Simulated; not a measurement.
# TiH2: one candidate of a structure search, part 3 of 4

The task: take a trial cell of TiH2 to zero force and stress.

DFT PBE, scalar-relativistic, plane waves, PAW.

## Step 4: Spin check on a coarse mesh

File input.yaml:

```yaml
crystal:
  lattice:
    - [2.6019417052, 0.0, 0.0]
    - [0.0, 5.7779491177, 0.0]
    - [0.0, 0.0, 23.8]
  atoms:
    - { symbol: Ti, position: [0.0, 0.0, 0.2941176471], spin: 1.0 }
    - { symbol: H, position: [0.5, 0.7664652877, 0.2941176471] }
    - { symbol: H, position: [0.5, 0.2335347123, 0.2941176471] }
  periodic: [true, true, false]
basis:
  ecutwfc: 420
kpoints:
  mp_grid: { grid: [6, 4, 1] }
hamiltonian:
  xc: pbe
scf:
  occupations: { method: gaussian, width: 0.1 }
  lower_state_search: "off"
output:
  forces: true
  stress: true
  eigenvalues: true
  populations: true
magnetization:
  spin_polarized: true
```

Command:

```sh
dft run input.yaml --threads 1 --pin off --max-ram 2048MiB --backend cpu --events-out ev --progress --plain --runs-dir out
```

The program printed, cut to the lines that bear on the results:

```text
[...]
SCF converged after 22 iterations
Magnetization: 1.3637 μB (7.6818 up, 6.3182 down)
Absolute magnetization: 1.4115 μB (∫|ρ↑−ρ↓|, with the PAW one-centre terms)
Spin contamination: 0.0025 ħ² per cell (⟨S²⟩ above its minimum at these occupations)
Per-site moments (μB) at R_I (Å): [(0.6663314253064357, 0.7731789709622446), (-0.004177075782651692, 0.7731789709622446), (-0.004177075782651748, 0.7731789709622447)]
[...]
        0.000000       0.000000       0.000000
  P = ½ c Tr σ = 0.4945 N/m
--- Band table (eV; the first three rows and the last of 24) ---
  k-point 0 ↑: bands = ["-61.2255", "-37.7639", "-37.5236", "-36.7110", "-9.4344", "-6.3351", "-4.8806", "-4.2917", "-3.6594", "-2.7602", "-1.5166", "-1.3851"]
[...]
--- Löwdin populations: 3 sites ---
  site symbol       q [e]    m [muB]
     0     Ti     11.2463     1.3891
     1      H      1.3394    -0.0217
     2      H      1.3394    -0.0217
  spilling = 0.005355 (of n_electrons = 14.000000)
```

Run time: 13 s. Hardware: 1 thread of Arm Neoverse V2, shared host; peak memory 0.52 GiB.

Per atom:

| atom | moment in the atom's sphere (μB) | Löwdin electrons |
| --- | --- | --- |
| Ti1 | 0.67 | 11.25 |
| H2 | 0.00 | 1.34 |
| H3 | 0.00 | 1.34 |

The same cell is solved with trial moments on Ti. The largest site moment that stays is 0.67 μB and the cell's total 1.36 μB. The workflow keeps spin only above 0.25 μB on a site, so spin is kept from here on.

## Step 5: Full relaxation

The end of the coarse run is the new start.

File input.yaml:

```yaml
crystal:
  lattice:
    - [2.6019417052, 0.0, 0.0]
    - [0.0, 5.7779491177, 0.0]
    - [0.0, 0.0, 23.8]
  atoms:
    - { symbol: Ti, position: [0.0, 0.0, 0.2941176471], spin: 0.73 }
    - { symbol: H, position: [0.5, 0.7664652877, 0.2941176471] }
    - { symbol: H, position: [0.5, 0.2335347123, 0.2941176471] }
  periodic: [true, true, false]
basis:
  ecutwfc: 420
kpoints:
  mp_grid: { grid: [18, 8, 1] }
hamiltonian:
  xc: pbe
scf:
  occupations: { method: gaussian, width: 0.1 }
output:
  forces: true
  stress: true
  eigenvalues: true
  populations: true
  write_density: true
  write_potential: true
  elf: true
  volumetric_format: npy
magnetization:
  spin_polarized: true
relax:
  adjacent_minimum: "off"
  f_tol: 0.01
  max_steps: 80
  cell: { stress_2d_tol: 0.02 }
```

Command:

```sh
dft run input.yaml --threads 1 --pin off --max-ram 2048MiB --backend cpu --events-out ev --progress --plain --runs-dir out
```

The program printed:

```text
Warning: RAYON_NUM_THREADS=1 ignored (pool sized by the plan → 1); use --threads N
[... 9 set-up lines as earlier in the session ...]
Crystal: 3 atoms, lattice volume = 357.807 Å³
Basis set: ecut = 420 eV, 7025 PW (Γ), exchange–correlation on 36×80×320 points (8 copies of the dense FFT grid, shifted against one another)
Bands: 12, of which v1, the nominal top of the filled ones, is band 7 counted from 1 (6 counted from 0)
[... 1 set-up line as earlier in the session ...]
Space group: Pmmm (ITA 47), of the structure as read, at distance tolerance 7.1e-5 Å
Magnetic group: BNS 47.249 (UNI 347), of the structure as read, at distance tolerance 7.1e-5 Å
k-points: 50 of 144
[... 5 set-up lines as earlier in the session ...]
Initial density: superposition of atomic densities (neutral atoms: chi_scale 0, normalization atom)
Starting moments: Σ|m| = 0.73 μB on 1 of 3 sites
[... 2 set-up lines as earlier in the session ...]
SCF iter   1: F=—  HF=-2530.924049 eV  |F-HF|=—  |Δ(HF+E_count)|=         —  Δρ=1.58e-2 (↑1.56e-2 ↓1.58e-2)  dr2=4.67e0  dr2_m=2.63e-2  M=0.585 μB ∫|m|=0.610 μB  β_m=0.30  ethr=3.10e-3  ⟨swp⟩=8.9  Hψ=9807  notcnv=0
Mixer restart at iter 1: flushing history
preconditioner: auto → LDOS  [metal: Δε(μ)=0.005 eV  Ē_g=6.070 eV  σ=0.100 eV  W_gap=0.03  n_scr=30 (ndim 8)  ℏωp=4.8 eV  f_vac=0.769  D(μ)=2.84/eV (n_scr^D=14)]
spin=Collinear: LDOS preconditioning applied to the charge; magnetization (m = ρ↑ − ρ↓) channel mixes plain (no charge-response kernel on spin).
SCF iter   2: F=—  HF=-2530.042858 eV  |F-HF|=—  |Δ(HF+E_count)|=   8.81e-1  Δρ=9.93e-3 (↑9.33e-3 ↓9.93e-3)  dr2=1.97e0  dr2_m=8.31e-3  M=0.656 μB ∫|m|=0.679 μB  β_m=0.56  ethr=3.10e-3  ⟨swp⟩=2.1  Hψ=2741  notcnv=0  defer=67
SCF iter   3: F=—  HF=-2529.467463 eV  |F-HF|=—  |Δ(HF+E_count)|=   5.75e-1  Δρ=2.61e-3 (↑2.61e-3 ↓1.86e-3)  dr2=3.47e-2  dr2_m=3.68e-3  M=0.759 μB ∫|m|=0.784 μB  β_m=0.78  ethr=3.10e-3  ⟨swp⟩=3.4  Hψ=2452  notcnv=0  defer=67
SCF iter   4: F=—  HF=-2529.520625 eV  |F-HF|=—  |Δ(HF+E_count)|=         —  Δρ=1.63e-3 (↑1.63e-3 ↓4.52e-4)  dr2=7.10e-3  dr2_m=2.10e-3  M=0.739 μB ∫|m|=0.768 μB  β_m=0.78  ethr=2.48e-4  ⟨swp⟩=3.0  Hψ=3025  notcnv=0  defer=55
SCF iter   5: F=—  HF=-2529.526203 eV  |F-HF|=—  |Δ(HF+E_count)|=   5.58e-3  Δρ=9.76e-4 (↑9.76e-4 ↓2.60e-4)  dr2=1.09e-3  dr2_m=1.04e-3  M=0.767 μB ∫|m|=0.796 μB  β_m=0.89  ethr=5.07e-5  ⟨swp⟩=2.6  Hψ=2478  notcnv=0  defer=55
SCF iter   6: F=—  HF=-2529.528377 eV  |F-HF|=—  |Δ(HF+E_count)|=   2.17e-3  Δρ=3.15e-4 (↑3.15e-4 ↓2.41e-4)  dr2=2.86e-4  dr2_m=1.47e-4  M=0.779 μB ∫|m|=0.809 μB  β_m=0.95  ethr=7.82e-6  ⟨swp⟩=2.3  Hψ=2046  notcnv=0  defer=55
SCF iter   7: F=—  HF=-2529.528781 eV  |F-HF|=—  |Δ(HF+E_count)|=   4.04e-4  Δρ=2.18e-4 (↑2.18e-4 ↓1.35e-4)  dr2=8.10e-5  dr2_m=8.17e-5  M=0.800 μB ∫|m|=0.831 μB  β_m=0.97  ethr=2.04e-6  ⟨swp⟩=2.2  Hψ=1980  notcnv=0  defer=55
SCF iter   8: F=—  HF=-2529.528789 eV  |F-HF|=—  |Δ(HF+E_count)|=   7.74e-6  Δρ=1.13e-4 (↑1.13e-4 ↓9.04e-5)  dr2=1.24e-5  dr2_m=2.97e-5  M=0.806 μB ∫|m|=0.837 μB  β_m=0.99  ethr=5.79e-7  ⟨swp⟩=2.6  Hψ=2066  notcnv=0  defer=55
SCF iter   9: F=—  HF=-2529.528809 eV  |F-HF|=—  |Δ(HF+E_count)|=   1.98e-5  Δρ=3.47e-5 (↑3.47e-5 ↓2.88e-5)  dr2=1.04e-6  dr2_m=2.97e-6  M=0.817 μB ∫|m|=0.849 μB  β_m=0.99  ethr=8.88e-8  ⟨swp⟩=2.4  Hψ=1980  notcnv=0  defer=55
SCF iter  10: F=—  HF=-2529.528815 eV  |F-HF|=—  |Δ(HF+E_count)|=   5.54e-6  Δρ=1.98e-5 (↑1.98e-5 ↓1.25e-5)  dr2=5.76e-7  dr2_m=7.21e-7  M=0.824 μB ∫|m|=0.857 μB  β_m=1.00  ethr=7.46e-9  ⟨swp⟩=3.0  Hψ=2147  notcnv=0  defer=55
SCF iter  11: F=—  HF=-2529.528815 eV  |F-HF|=—  |Δ(HF+E_count)|=   7.80e-7  Δρ=1.85e-6 (↑1.71e-6 ↓1.85e-6)  dr2=3.88e-8  dr2_m=3.23e-9  M=0.827 μB ∫|m|=0.861 μB  β_m=1.00  ethr=4.12e-9  ⟨swp⟩=2.5  Hψ=2068  notcnv=0  defer=55
SCF iter  12: F=-2529.528815 eV  HF=-2529.528815 eV  |F-HF|=5.16e-9  |Δ(HF+E_count)|=   3.95e-8  Δρ=5.01e-7 (↑5.01e-7 ↓4.73e-7)  dr2=1.12e-9  dr2_m=1.55e-10  M=0.827 μB ∫|m|=0.860 μB  ethr=2.77e-10  ⟨swp⟩=13.7  Hψ=11715  notcnv=0
SCF 1 converged in 12 iterations: F = -2529.528815 eV  dr2 = 1.12e-9
relax step   1: F+E_penalty+E_count = -2529.52881544 eV  Δ(F+E_penalty+E_count) = +0.000e0 eV  max|allowed force component| = 3.034e-2 eV/Å  Δτ_max = 0.0000 Å  P = +0.211 N/m  Ω = 357.807 Å³  fix = [c, alpha, beta]  reactions: c +0.000 N/m  (12 SCF iters, dr2 threshold 1.00e-7 eV, accepted)
[... from here on, the SCF cycles and remarks between the steps are left out ...]
relax step   2: F+E_penalty+E_count = -2529.52934213 eV  Δ(F+E_penalty+E_count) = -5.267e-4 eV  max|allowed force component| = 1.336e-2 eV/Å  Δτ_max = 0.0017 Å  P = +0.082 N/m  Ω = 359.310 Å³  energy of the carried Pulay correction = -1.110e-4 eV  fix = [c, alpha, beta]  reactions: c +0.000 N/m  (8 SCF iters, dr2 threshold 1.40e-7 eV, accepted)
relax step   3: F+E_penalty+E_count = -2529.52996419 eV  Δ(F+E_penalty+E_count) = -6.221e-4 eV  max|allowed force component| = 2.858e-2 eV/Å  Δτ_max = 0.0083 Å  P = +0.024 N/m  Ω = 362.395 Å³  energy of the carried Pulay correction = -3.375e-4 eV  fix = [c, alpha, beta]  reactions: c +0.000 N/m  (9 SCF iters, dr2 threshold 2.83e-8 eV, accepted)
relax step   4: F+E_penalty+E_count = -2529.56214741 eV  Δ(F+E_penalty+E_count) = -3.218e-2 eV  max|allowed force component| = 5.523e-2 eV/Å  Δτ_max = 0.0492 Å  P = +0.730 N/m  Ω = 377.160 Å³  energy of the carried Pulay correction = -1.395e-3 eV  fix = [c, alpha, beta]  reactions: c +0.000 N/m  (25 SCF iters, dr2 threshold 5.11e-8 eV, accepted)
relax step   5: F+E_penalty+E_count = -2529.60010580 eV  Δ(F+E_penalty+E_count) = -3.796e-2 eV  max|allowed force component| = 6.368e-2 eV/Å  Δτ_max = 0.1168 Å  P = +0.345 N/m  Ω = 413.301 Å³  energy of the carried Pulay correction = -3.812e-3 eV  fix = [c, alpha, beta]  reactions: c +0.000 N/m  (24 SCF iters, dr2 threshold 3.00e-7 eV, accepted)
relax step   6: F+E_penalty+E_count = -2529.60292620 eV  Δ(F+E_penalty+E_count) = -2.820e-3 eV  max|allowed force component| = 4.299e-2 eV/Å  Δτ_max = 0.0191 Å  P = +0.037 N/m  Ω = 422.236 Å³  energy of the carried Pulay correction = -4.376e-3 eV  fix = [c, alpha, beta]  reactions: c +0.000 N/m  (7 SCF iters, dr2 threshold 3.00e-7 eV, accepted)
relax step   7: F+E_penalty+E_count = -2529.60425653 eV  Δ(F+E_penalty+E_count) = -1.330e-3 eV  max|allowed force component| = 1.195e-2 eV/Å  Δτ_max = 0.0165 Å  P = -0.008 N/m  Ω = 418.034 Å³  energy of the carried Pulay correction = -4.113e-3 eV  fix = [c, alpha, beta]  reactions: c +0.000 N/m  (6 SCF iters, dr2 threshold 1.15e-7 eV, accepted)
relax step   8: F+E_penalty+E_count = -2529.60541078 eV  Δ(F+E_penalty+E_count) = -1.154e-3 eV  max|allowed force component| = 1.138e-2 eV/Å  Δτ_max = 0.0230 Å  P = -0.029 N/m  Ω = 411.218 Å³  energy of the carried Pulay correction = -3.679e-3 eV  fix = [c, alpha, beta]  reactions: c +0.000 N/m  (9 SCF iters, accepted)
relax step   9: F+E_penalty+E_count = -2529.60582984 eV  Δ(F+E_penalty+E_count) = -4.191e-4 eV  max|allowed force component| = 9.277e-3 eV/Å  Δτ_max = 0.0107 Å  P = -0.017 N/m  Ω = 407.420 Å³  energy of the carried Pulay correction = -3.434e-3 eV  fix = [c, alpha, beta]  reactions: c +0.000 N/m  (6 SCF iters, dr2 threshold 8.09e-9 eV, accepted)
relax step  10: F+E_penalty+E_count = -2529.60597939 eV  Δ(F+E_penalty+E_count) = -1.495e-4 eV  max|allowed force component| = 2.096e-3 eV/Å  Δτ_max = 0.0040 Å  P = -0.003 N/m  Ω = 405.664 Å³  energy of the carried Pulay correction = -3.320e-3 eV  fix = [c, alpha, beta]  reactions: c +0.000 N/m  (6 SCF iters, dr2 threshold 2.15e-9 eV, accepted)
relax step  11: F+E_penalty+E_count = -2529.61167979 eV  Δ(F+E_penalty+E_count) = -5.700e-3 eV  max|allowed force component| = 4.383e-3 eV/Å  Δτ_max = 0.0000 Å  P = +0.043 N/m  Ω = 405.664 Å³  fix = [c, alpha, beta]  reactions: c +0.000 N/m  stress off target by 5.77e-2 N/m on what of the cell is left free  SCF on the basis re-selected at this cell (its energy is not comparable with the rows above)  (14 SCF iters)
relax step  12: F+E_penalty+E_count = -2529.61182061 eV  Δ(F+E_penalty+E_count) = -1.408e-4 eV  max|allowed force component| = 5.711e-3 eV/Å  Δτ_max = 0.0247 Å  P = +0.014 N/m  Ω = 414.358 Å³  energy of the carried Pulay correction = -6.195e-4 eV  fix = [c, alpha, beta]  reactions: c +0.000 N/m  (7 SCF iters, dr2 threshold 8.34e-9 eV, accepted)
relax step  13: F+E_penalty+E_count = -2529.61089561 eV  Δ(F+E_penalty+E_count) = +9.250e-4 eV  max|allowed force component| = 1.493e-2 eV/Å  Δτ_max = 0.0512 Å  P = +0.018 N/m  Ω = 432.032 Å³  energy of the carried Pulay correction = -2.110e-3 eV  fix = [c, alpha, beta]  reactions: c +0.000 N/m  (11 SCF iters, accepted)
relax step  14: F+E_penalty+E_count = -2529.61114165 eV  Δ(F+E_penalty+E_count) = -2.460e-4 eV  max|allowed force component| = 9.663e-4 eV/Å  Δτ_max = 0.0081 Å  P = -0.004 N/m  Ω = 429.868 Å³  energy of the carried Pulay correction = -1.910e-3 eV  fix = [c, alpha, beta]  reactions: c +0.000 N/m  (6 SCF iters, dr2 threshold 1.39e-8 eV, accepted)
relax step  15: F+E_penalty+E_count = -2529.61104778 eV  Δ(F+E_penalty+E_count) = +9.388e-5 eV  max|allowed force component| = 3.873e-4 eV/Å  Δτ_max = 0.0029 Å  P = -0.003 N/m  Ω = 430.938 Å³  energy of the carried Pulay correction = -2.009e-3 eV  fix = [c, alpha, beta]  reactions: c +0.000 N/m  (9 SCF iters, accepted)
relax step  16: F+E_penalty+E_count = -2529.61329812 eV  Δ(F+E_penalty+E_count) = -2.250e-3 eV  max|allowed force component| = 1.015e-3 eV/Å  Δτ_max = 0.0000 Å  P = -0.000 N/m  Ω = 430.938 Å³  fix = [c, alpha, beta]  reactions: c +0.000 N/m  stress off target by 1.21e-2 N/m on what of the cell is left free  SCF on the basis re-selected at this cell (its energy is not comparable with the rows above)  (11 SCF iters)
basis re-selected at this cell: Δ(F+E_penalty+E_count) = -2.250e-3 eV, ΔP = +0.002 N/m vs the last step (what re-selecting the basis moved, of the pressure what is left beyond the Pulay correction that the steps carried, after the strain that the cell walked since its last selection, with what the two solves' SCF thresholds leave and, on support functions, any second-order correction that the steps lacked; it is no measure of the basis error at this ecutwfc). This SCF's stress stands 1.21e-2 N/m from its target on what of the cell is left free (relax.cell.stress_2d_tol is 2.00e-2 N/m) and its largest allowed force component is 1.01e-3 eV/Å (relax.f_tol is 1.00e-2 eV/Å): within both
WARN: The output density's exchange-correlation potential varies sharply where the density is thin. Do not read a vacuum level from v_tot or v_xc, or from such a field of the output density. On a cell that repeats whose density bears no net charge and no dipole along the vacuum's axis use v_es (v_loc + v_h of the components); under efield.dipole_correction with no amplitude use v_es + v_field, which holds any external_charges[].barrier, or the levels of the report's work_function block, which leave it out; under a non-zero efield.amplitude the vacuum is tilted and has no level; on a cell that repeats and bears such a dipole with no correction it is tilted too, and efield.dipole_correction with no amplitude gives each side of its ramp a level where efield: is served; in a cell that repeats whose density bears a net charge (total_charge, or a fill off its count) it is curved and has none; of a slab under crystal.periodic whose density bears no net charge use v_es, which has a level on each side, short of where the two are joined; of another it falls or rises all the way out and has none; of a slab beside external_charges read slab_vacuum_level instead, which it has where they leave it neutral. The grid or the basis barely resolves most such structure, and the values can differ between equally converged runs; as a rule a tighter scf.convergence.dr2_threshold does not remove it. Where the density itself ripples (under the LDA too) a higher basis.ecutwfc lessens it. The files hold the spikes' plane waves up to the density's cutoff. Files: v_tot_of_output_density and the like, and their columns of v_z.tsv (output.write_potential); v_xc_of_output_density and the like, and their columns of v_comp_z.tsv (output.write_potential_components). Measured: with its Gaussian average of σ = 0.25 Å subtracted twice, the exchange-correlation potential is over 0.1 eV at 895 of the grid points where the equally averaged density (valence and model cores) is under 1e-3 e/Å³, and 0.448 eV at the most among them, at an averaged density of 4.2e-6 e/Å³. The input density's (outcome.potential() and, of a run that writes arrays, v_tot and v_xc) is over 0.1 eV, so measured, at 876 points of its own thin density, 0.421 eV at the most. See output.write_potential in the manual, Limitations
SCF converged after 11 iterations
Magnetization: 2.0000 μB (8.0000 up, 6.0000 down)
Absolute magnetization: 2.0695 μB (∫|ρ↑−ρ↓|, with the PAW one-centre terms)
Spin contamination: 0.0048 ħ² per cell (⟨S²⟩ above its minimum at these occupations)
Per-site moments (μB) at R_I (Å): [(1.0306339541378455, 0.7820679749554696), (-0.004702692523003977, 0.7820679749554696), (-0.0047026925230040035, 0.7820679749554701)]
Free energy (F): -2529.613298 eV
Harris-Foulkes:  -2529.613298 eV  (|F-HF|=4.46e-11)
Internal energy: -2529.602639 eV  (E = F + TS)
E sigma→0 (E₀):  -2529.607969 eV
Entropy (-TS):   -0.010659 eV (-3.553 meV/atom)
Fermi energy:    -3.608601 eV
--- Per-component energies (eV) ---
  E_band       = -381.593631
  E_kinetic    = 297.574878
  E_local      = -6994.328460  (includes V_loc(G=0)·N_el)
  E_nonlocal   = 13.635147
  E_hartree    = 3308.748259
  E_xc         = -113.440366
  E_vxc        = -142.299735  (∫ρ·V_xc dr)
  E_paw        = -1049.823915  (= ΣΔE_a)
  E_vpaw       = -173.669784  (= ΣTr[D̂ρ^β])
  E_aug_tail   = -0.002285  (compensation charges beyond the density's cutoff)
  E_ewald      = 2008.034104
  E_smearing   = -0.010659  (= −TS)
  E_closure    = 0.000000  (closes the sum)
  Σ components = -2529.613298   (vs F -2529.613298, Δ=0.00e0)
--- Forces (eV/Å), atoms counted from 1 ---
  atom   1  Ti     0.00000000     0.00000000     0.00000000
  atom   2  H      0.00000000     0.00101484     0.00000000
  atom   3  H      0.00000000    -0.00101484     0.00000000
  max |Σ_I F_I| component: 3.94e-31 eV/Å
--- 2D stress c σ (N/m, compression-positive) ---
       -0.012121       0.000000       0.000000
        0.000000       0.011737       0.000000
        0.000000       0.000000       0.000000
  P = ½ c Tr σ = -0.0002 N/m
--- Band table (eV; the first three rows and the last of 100) ---
  k-point 0 ↑: bands = ["-61.4062", "-37.8493", "-37.6630", "-37.3051", "-9.5257", "-6.4456", "-4.6869", "-4.3248", "-3.4125", "-2.6834", "-2.3150", "-2.1167"]
  k-point 1 ↑: bands = ["-61.4062", "-37.8493", "-37.6630", "-37.3051", "-9.5166", "-6.4837", "-4.6693", "-4.3195", "-3.4201", "-2.6572", "-2.3150", "-2.1168"]
  k-point 2 ↑: bands = ["-61.4062", "-37.8493", "-37.6630", "-37.3051", "-9.4941", "-6.5723", "-4.6316", "-4.3059", "-3.4370", "-2.5930", "-2.3150", "-2.1170"]
  k-point 49 ↓: bands = ["-59.9436", "-36.4188", "-36.3261", "-36.2163", "-7.6507", "-6.0875", "-3.1498", "-1.9575", "-1.5904", "-1.3225", "1.7535", "2.1353"]
--- Relaxed structure (14 steps of the walk, 14 accepted, 2 SCFs on fresh bases) ---
  F+E_penalty+E_count = -2529.61329812 eV   max|allowed force component| = 1.015e-3 eV/Å   (the final SCF, on the basis selected at the relaxed cell)
  cell:  # Å, volume = 430.9380 Å³
    - [2.816084387529242, 0.0, 0.0]
    - [0.0, 6.42972165530595, 0.0]
    - [0.0, 0.0, 23.8]
  atoms:
    - { symbol: Ti, position: [1.060167260633382e-36, 3.25251006431434e-19, 0.29411764710000005] }
    - { symbol: H, position: [0.5, 0.8025386506322447, 0.29411764710000005] }
    - { symbol: H, position: [0.5, 0.19746134936775553, 0.29411764710000005] }
--- Löwdin populations: 3 sites ---
  site symbol       q [e]    m [muB]
     0     Ti     11.1795     2.0249
     1      H      1.3685    -0.0308
     2      H      1.3685    -0.0308
  spilling = 0.005967 (of n_electrons = 14.000000)
```

Wall time 8.9 min (1 thread of Arm Neoverse V2, shared host); peak memory 0.88 GiB.

Step by step:

| step | energy from step 1 (eV/cell) | largest force component (eV/Å) | area (Å²) |
| --- | --- | --- | --- |
| 1 | 0.0000 | 0.0303 | 15.034 |
| 2 | -0.0005 | 0.0134 | 15.097 |
| 3 | -0.0011 | 0.0286 | 15.227 |
| 4 | -0.0333 | 0.0552 | 15.847 |
| 5 | -0.0713 | 0.0637 | 17.366 |
| 6 | -0.0741 | 0.0430 | 17.741 |
| 7 | -0.0754 | 0.0120 | 17.564 |
| 8 | -0.0766 | 0.0114 | 17.278 |
| 9 | -0.0770 | 0.0093 | 17.118 |
| 10 | -0.0772 | 0.0021 | 17.045 |
| 11 | -0.0829 | 0.0044 | 17.045 |
| 12 | -0.0830 | 0.0057 | 17.410 |
| 13 | -0.0821 | 0.0149 | 18.153 |
| 14 | -0.0823 | 0.0010 | 18.062 |
| 15 | -0.0822 | 0.0004 | 18.107 |
| 16 | -0.0845 | 0.0010 | 18.107 |

Step 1 is the start. The plane-wave basis is chosen anew at steps 11, 16, where the geometry repeats and the energy can jump.

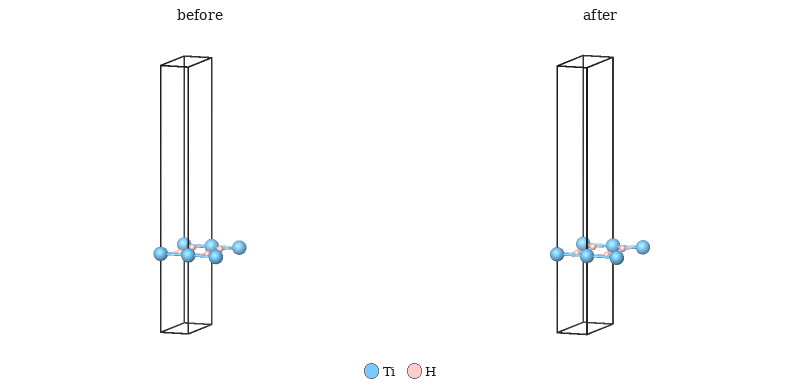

The sheet before (left) and after (right) the relaxation, at one scale.

|  | before | after |
| --- | --- | --- |
| a (Å) | 2.602 | 2.816 |
| b (Å) | 5.778 | 6.430 |
| γ (°) | 90.0 | 90.0 |
| area (Å²/atom) | 5.01 | 6.04 |
| thickness between outermost nuclei (Å) | 0.00 | 0.00 |
| shortest distance (Å) | 1.874 | 1.896 |
| layer group | pmmm (No. 37) | pmmm (No. 37) |

By site:

| atom | moment in the atom's sphere (μB) | Löwdin electrons |
| --- | --- | --- |
| Ti1 | 1.03 | 11.18 |
| H2 | 0.00 | 1.37 |
| H3 | 0.00 | 1.37 |

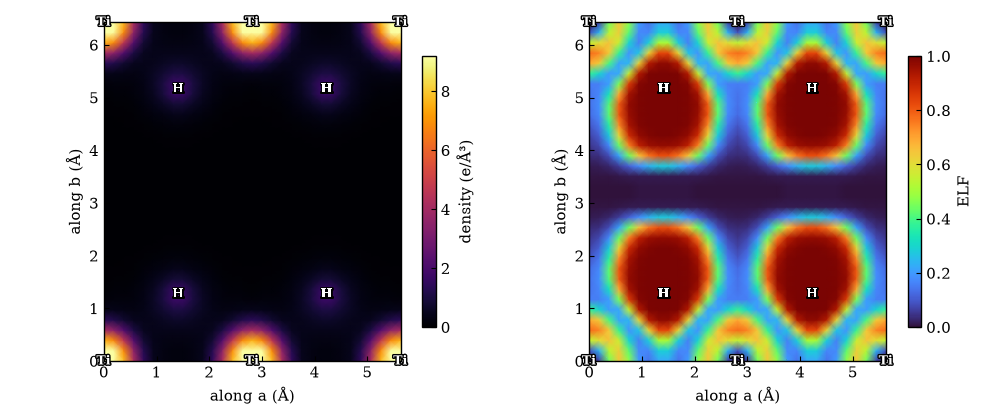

Density (left) and ELF (right) in a lattice plane of the grid's cell (edges 2.82 and 6.43 Å, at 0.294 of the third edge), which holds Ti and H. Only atoms in the plane are labelled; the density scale stops at 9.19 e/Å³. Both are smooth fields of the valence electrons: close to the nuclei they are not physical.

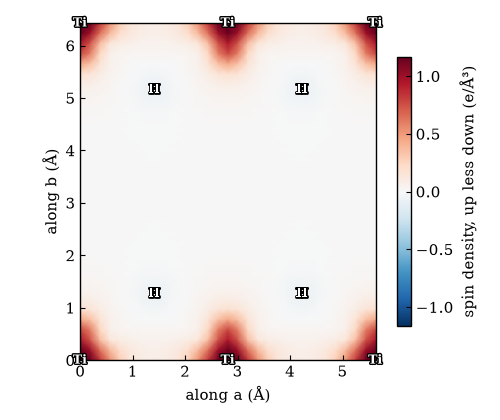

Spin density in a lattice plane of the grid's cell (edges 2.82 and 6.43 Å, at 0.294 of the third edge), which holds Ti and H.

Outside the cores ELF peaks at 1.00 at H.

(Part 3 of 4 ends here.)
